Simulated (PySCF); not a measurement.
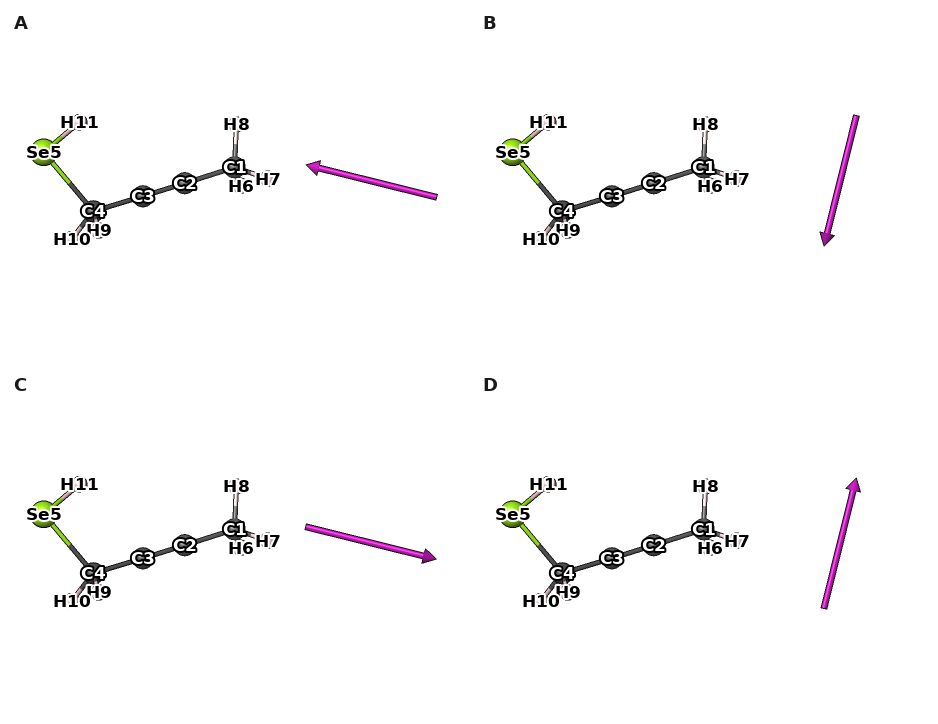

The same molecule four times, each with an arrow. The computed structure is the end point of a PBE0-D3(BJ)/def2-SVP optimisation. No frequency run is at hand to confirm it as a minimum. Level of theory: PBE0/pcSseg-1 in chloroform (IEF-PCM) (PySCF 2.14.0).

**Which arrow points along the dipole moment, from the negative to the positive end?**

C. The dipole moment is 1.92 D; it points from the side of Se5 to the side of H7 (the outermost atoms at the two ends).

Time and hardware: the PBE0/pcSseg-1 NMR shielding run behind this (11 atoms in its input) took 12 s (wall time) on one thread of Arm Neoverse V1, with a peak memory of 0.77 GiB. The host was shared, so the time is rough.
